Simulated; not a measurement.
# CH3: atomisation energy from a Python script

Aim: an atomisation energy, for CH3, run from a script. SMILES: [CH3].

Program: an electronic-structure code, driven from Python. Level of theory: r2SCAN0/STO-3G. These are calculated values, not measurements.

### 1 Starting point

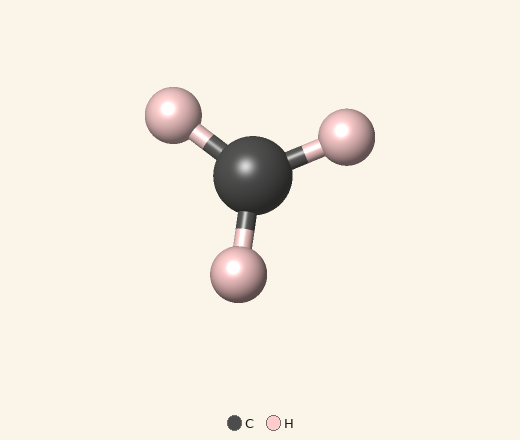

The starting structure, viewed from a chosen angle; carbon dark grey, hydrogen pink.

No structure file is read: the coordinates are typed or built in the script.

### 2 The code

Contents of run_tae.py:

```python
"""Energy to split CH3 into its atoms."""

from collections import Counter

import dft as az


def energy_of(molecule, charge=0, unpaired=0):
    calc = molecule.calculation().basis(gaussian="STO-3G").functional("r2scan0")
    if charge:
        calc = calc.charge(charge)
    if unpaired:
        calc = calc.spin("collinear", total=unpaired)
    report = calc.run(threads=1, pin="off").report
    if report["published_state_doubts"]:
        print("  doubts:", report["published_state_doubts"])
    return report["free_energy_ev"]

GEOMETRY = """
C     0.00082    0.00074   -0.00120
H     0.08968    0.89093    0.58060
H    -0.87281   -0.16582   -0.59106
H     0.78231   -0.72586    0.01166
"""

system = az.Crystal.molecule()
for line in GEOMETRY.strip().splitlines():
    symbol, *xyz = line.split()
    system = system.atom(symbol, [float(v) for v in xyz])

# unpaired electrons of the ground-state atoms
unpaired = {"C": 2, "H": 1}
counts = Counter(site.symbol for site in system.cartesian_sites)
atom_energy = {s: energy_of(az.Crystal.molecule().atom(s, (0, 0, 0)), 0, unpaired[s]) for s in counts}
whole = energy_of(system, 0, 1)
for s, e in atom_energy.items():
    print(f"{s:2s} x{counts[s]}  {e:14.5f} eV")
print(f"CH3: {whole:.5f} eV")
split = sum(counts[s] * e for s, e in atom_energy.items()) - whole
print(f"atomisation energy (no zero-point term): {96.485332 * split:.1f} kJ/mol, {split / sum(counts.values()):.3f} eV an atom")
```

### 3 What the engine is handed

The engine receives this input (first run):

```yaml
crystal:
  periodic: [false, false, false]
  atoms:
    - { symbol: C, position_ang: [0.0, 0.0, 0.0] }
basis:
  gaussian:
    orbitals: STO-3G
hamiltonian:
  xc: r2scan0
magnetization:
  spin_polarized: true
  initial_magnetization: 2.0
```

### 4 The run

On the command line:

```bash
$ python run_tae.py
```

Log:

```text
C  x1     -1015.92860 eV
H  x3       -12.69384 eV
CH3: -1069.95894 eV
atomisation energy (no zero-point term): 1538.8 kJ/mol, 3.987 eV an atom
```

It took 1 s on 1 thread of AMD EPYC 9R14 (Zen 4), shared host; peak memory 0.16 GiB.

### 5 Inputs of later runs

The engine's inputs for the other runs:

Run 2, against run 1:

```diff
@@ -4 +4 @@
-    - { symbol: C, position_ang: [0.0, 0.0, 0.0] }
+    - { symbol: H, position_ang: [0.0, 0.0, 0.0] }
@@ -12 +12 @@
-  initial_magnetization: 2.0
+  initial_magnetization: 1.0
```

Run 3, against run 1:

```diff
@@ -4 +4,4 @@
-    - { symbol: C, position_ang: [0.0, 0.0, 0.0] }
+    - { symbol: C, position_ang: [0.00082, 0.00074, -0.0012] }
+    - { symbol: H, position_ang: [0.08968, 0.89093, 0.5806] }
+    - { symbol: H, position_ang: [-0.87281, -0.16582, -0.59106] }
+    - { symbol: H, position_ang: [0.78231, -0.72586, 0.01166] }
@@ -12 +15 @@
-  initial_magnetization: 2.0
+  initial_magnetization: 1.0
```

Lines on the test bed's own set-up are left out of the output.

### 6 The runs side by side

From the records of these 3 runs:

```tsv
run	system	unpaired or total moment	energy (eV)	<S²>	SCF cycles	CPU time (s)
1	C	2	-1015.9286	2.00	3	0.18
2	H	1	-12.6938	0.75	3	0.12
3	CH3	1	-1069.9589	0.76	11	0.32
```

Totals carry meaning only in balanced differences at one level of theory.

### 7 Summary of results

```
                         quantity          value
atomisation energy, no zero point  1538.8 kJ/mol
                    runs compared              3
```

**Reading.** Zero-point motion and spin-orbit terms of the atoms are left out, and both would lower it. 1538.8 kJ/mol from the electronic energies, without the zero-point term. Notes:
- The geometry is a force-field or estimated start, not a minimum of this method, and the basis set is short of its limit. All parts are taken at fixed geometry, without zero-point energy.
- The species is open-shell (spin multiplicity 2).
